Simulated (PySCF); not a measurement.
# W: atomic calculation

- system: W, configuration 1s2 2s2 2p6 3s2 3p6 3d10 4s2 4p6 4d10 4f14 5s2 5p6 5d3 6s2 7s1, multiplicity 5.
- method: unrestricted HF, def2-QZVPPD with ECP60, scalar-relativistic core potential (PySCF)

## Summary

| quantity | value |
| --- | --- |
| outcome | converged |
| total energy (valence electrons, under a core potential) | −66.072953 hartree |
| ⟨S²⟩ | 6.009 |
| ⟨L²⟩ | 12.05 |
| SCF iterations | 6 |
| hardware | 1 CPU thread, shared host |
| CPU time | 34 s (integrals apart) |

## Notes

The driver held the occupations shell by shell, and empty d levels lie below the filled 7s. The script shown fixes the counts by irreducible representation only, so by itself it can fall to another configuration. This is not the ground configuration of the species. Limits: unstable response matrix: no polarizability.

## Input
```python
from pyscf import gto, scf, dft, mp, cc
mol = gto.M(atom="W 0 0 0", charge=0, spin=4, symmetry="D2h",
            basis="def2-QZVPPD",
            ecp="def2-QZVPPD")
mf = scf.UHF(mol)
mf.irrep_nelec = {'Ag': (3, 2), 'B1g': (1, 0), 'B2g': (1, 0), 'B3g': (1, 0), 'B1u': (1, 1), 'B2u': (1, 1), 'B3u': (1, 1)}
mf.kernel()
```

The script is an equivalent of what the driver set up; the driver started from orbitals of its own, so the log can be shorter than this script's would be, and it computed the properties (radii, ⟨L²⟩, response) afterwards. It held the occupations shell by shell, which the script's counts by irreducible representation don't always enforce.

## Output (extracts)
```
damping factor = 0
level_shift factor = 0
DIIS = <class 'pyscf.scf.diis.CDIIS'>
diis_start_cycle = 1
diis_space = 10
diis_damp = 0
SCF conv_tol = 1e-09
SCF conv_tol_grad = None
number electrons alpha = 9  beta = 5
cycle= 1 E= -66.0726946433637  delta_E= -0.00652  |g|= 0.0281  |ddm|= 0.034
cycle= 2 E= -66.0729417167841  delta_E= -0.000247  |g|= 0.00575  |ddm|= 0.00827
cycle= 3 E= -66.0729533444527  delta_E= -1.16e-05  |g|= 0.000281  |ddm|= 0.00827
cycle= 4 E= -66.0729534348648  delta_E= -9.04e-08  |g|= 7.38e-05  |ddm|= 0.00292
cycle= 5 E= -66.0729534408453  delta_E= -5.98e-09  |g|= 1.28e-05  |ddm|= 0.00103
cycle= 6 E= -66.0729534411323  delta_E= -2.87e-10  |g|= 1.51e-06  |ddm|= 0.000141
converged SCF energy = -66.0729534411323  <S^2> = 6.0091093  2S+1 = 5.0036424
```

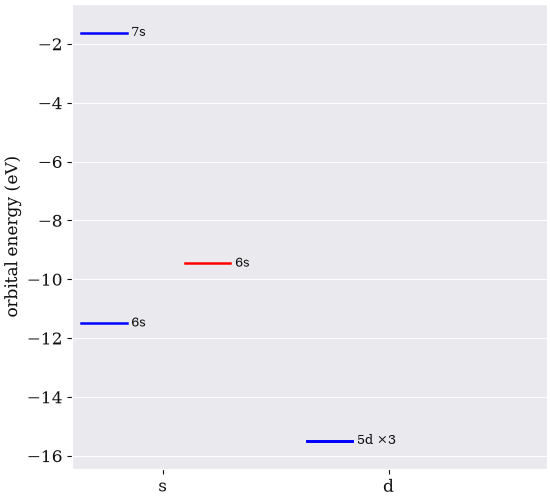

Figure 1. Orbital energies of the mean field, from the top down to −15.5 eV, by angular momentum, α spin at the left of each column and β at the right; ×n counts the orbitals under one label. Empty levels that the record names by l alone aren't drawn. The highest filled orbital is 7s α at −1.61 eV, the lowest empty one d α at −2.42 eV.
